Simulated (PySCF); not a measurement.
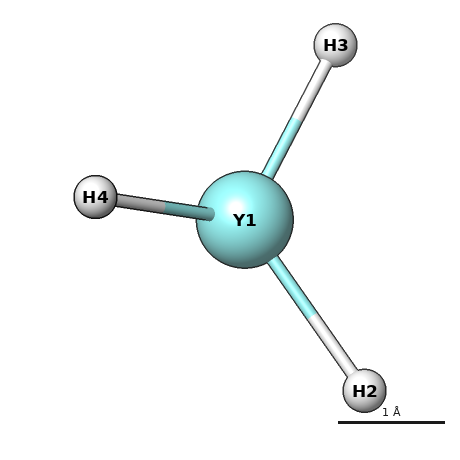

Orthographic view with a scale bar. The species is neutral and a spin singlet. Computed geometry: PBE0/x2c-TZVP (spin-free X2C) optimisation.

Reconstruct the coordinates (Å) as seen: x to the right, y up, z towards the viewer, origin at the mean of the atomic positions.

```xyz
4
YH3
Y   -0.14  -0.06  -0.20
H    0.99  -1.68  -0.08
H    0.71   1.59  -0.88
H   -1.55   0.15   1.16
```

The search tried a few shapes and spins; others may lie lower.

The run behind this (4 atoms in its input) took 10 s of wall time on 4 threads (processor not recorded).
